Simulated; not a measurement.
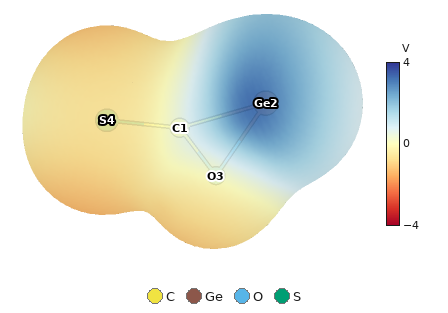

Figure. CGeOS. The electrostatic potential painted on the density surface at 0.002 e/bohr³, seen across its widest extent; the colour scale runs from red (negative) to blue (positive).

Geometry: PBE0-D3(BJ)/pcseg-1.

These are results of isolated molecule in a Gaussian basis; Kohn-Sham density functional theory, functional PBE0, not measurements.

**Where is the surface potential most negative and most positive?**

The most negative region (about −1.4 V) lies over S4, the most positive (about +3.2 V) over Ge2.

**How polar is the molecule by this calculation?**

Its dipole moment is 4.61 D.

The run behind this (4 atoms in its input) needed 6 s (wall time) on one thread of Intel Xeon Platinum 8488C (Sapphire Rapids). The host was shared, so the time is rough. The program was a development build.
